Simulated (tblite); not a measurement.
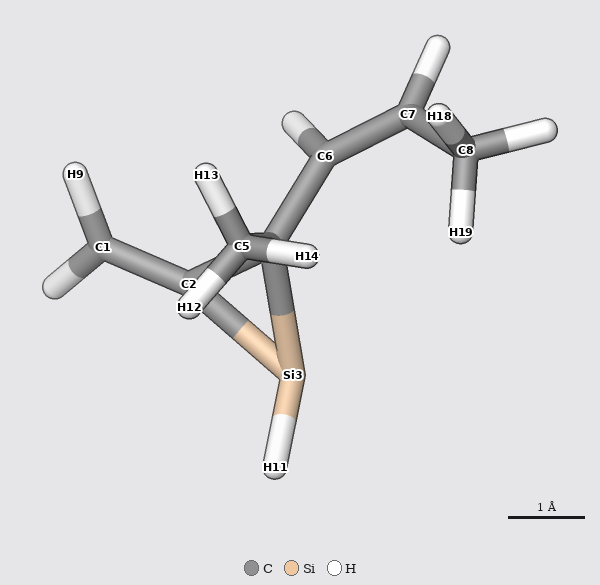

The structure (stick view, seen at a tilt; atoms are numbered from 1 in the order of the input).

# C$_{7}$H$_{11}$Si: frequency calculation

The run: frequency calculation of C$_{7}$H$_{11}$Si, multiplicity 2. Method and program: GFN2-xTB harmonic vibrations, gas phase (tblite 0.8.0).

It belongs to a series of runs on one base structure; here: H removed from Si.

Output
```
mode    cm-1     km/mol
  1     -33.8      0.40
  2      89.0      0.17
  3     109.3      0.21
  4     153.7      0.17
  5     185.1      0.41
  6     202.3      0.95
  7     240.9      0.18
  8     247.7      3.72
  9     308.3     16.16
 10     347.9     15.57
 11     416.0     20.41
 12     427.4     13.83
 13     473.1     32.93
 14     569.8     51.95
 15     600.3      8.75
 16     671.6      7.34
 17     711.9     19.48
 18     740.6      3.68
 19     794.2     12.51
 20     882.4     18.96
 21     907.1      0.93
 22     953.5      6.02
 23    1000.3     32.66
 24    1035.3      7.66
 25    1040.2     12.19
 26    1046.5     11.04
 27    1081.7      4.04
 28    1168.6      2.28
 29    1196.1      0.79
 30    1284.4      1.25
 31    1361.4     27.35
 32    1405.5      4.86
 33    1407.3      8.11
 34    1418.3      1.60
 35    1484.2      2.58
 36    1489.5      2.61
 37    1503.0      2.41
 38    1506.3      1.03
 39    1685.0     10.43
 40    1729.2      7.14
 41    2215.9    407.53
 42    2977.6     28.34
 43    2987.5     33.77
 44    3013.1     45.35
 45    3019.6      8.32
 46    3023.4     12.50
 47    3024.6     46.33
 48    3031.0     39.05
 49    3034.6     22.23
 50    3054.6     92.81
 51    3071.2     47.02
```

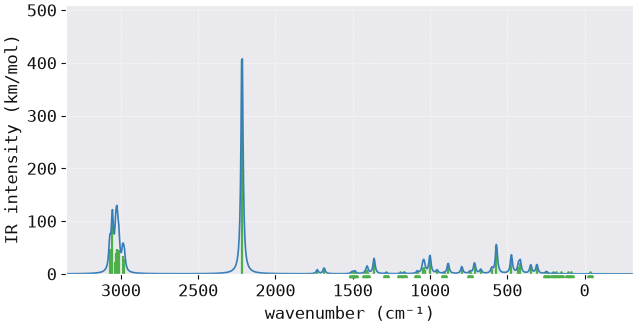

Harmonic infrared spectrum, unscaled: sticks (degenerate modes added up, dark ones marked on the axis) with a Lorentzian envelope of 16 cm⁻¹ full width, scaled to the tallest stick; imaginary modes are drawn at negative wavenumbers. 51 modes from 34i to 3071 cm⁻¹, 1 imaginary beyond 8i (34i cm⁻¹): not a clean minimum; so soft a mode can be a shallow saddle, an incomplete relaxation or noise of the force constants. The strongest line is at 2216 cm⁻¹ (408 km/mol).

This output came from the following input.

Input file
```
{"job": {"kind": "ir", "xc": "GFN2-xTB", "basis": "xTB"}, "charge": 0, "multiplicity": 2}
C     -2.716213     1.165847     0.731633
C     -1.938298     0.477377    -0.077127
Si    -1.457320    -0.361611    -1.647577
C     -0.499838    -0.020731     0.014334
C     -0.324435    -1.198880     0.951517
C      0.527174     1.030003     0.063077
C      1.848026     0.887478    -0.024199
C      2.594257    -0.391544    -0.229216
H     -2.385635     1.477697     1.713835
H     -3.721829     1.448738     0.459587
H     -2.041697    -1.680941    -1.885506
H     -1.239701    -1.788467     0.978619
H     -0.121116    -0.840578     1.961291
H      0.492761    -1.852112     0.656963
H      0.131848     2.036151     0.149350
H      2.465640     1.773286     0.047459
H      3.521676    -0.201873    -0.766524
H      2.853924    -0.848837     0.727070
H      2.000974    -1.101752    -0.801720
```

The first line tells a small driver script what to run in tblite; the rest is the geometry in Å.

Run as:
```bash
OMP_NUM_THREADS=1 python <driver script> task.json out
```

Summary

```json
{"quantity": "outcome", "value": "converged"}
{"quantity": "total energy", "value": "−602.5798 eV"}
{"quantity": "zero-point energy", "value": "94.8210 kcal/mol"}
{"quantity": "hardware", "value": "1 CPU thread, shared host"}
{"quantity": "wall time", "value": "0.63 s"}
{"quantity": "peak memory", "value": "0.18 GiB"}
```

Hardware: one thread of Arm Neoverse V2. The machine was shared with other jobs.
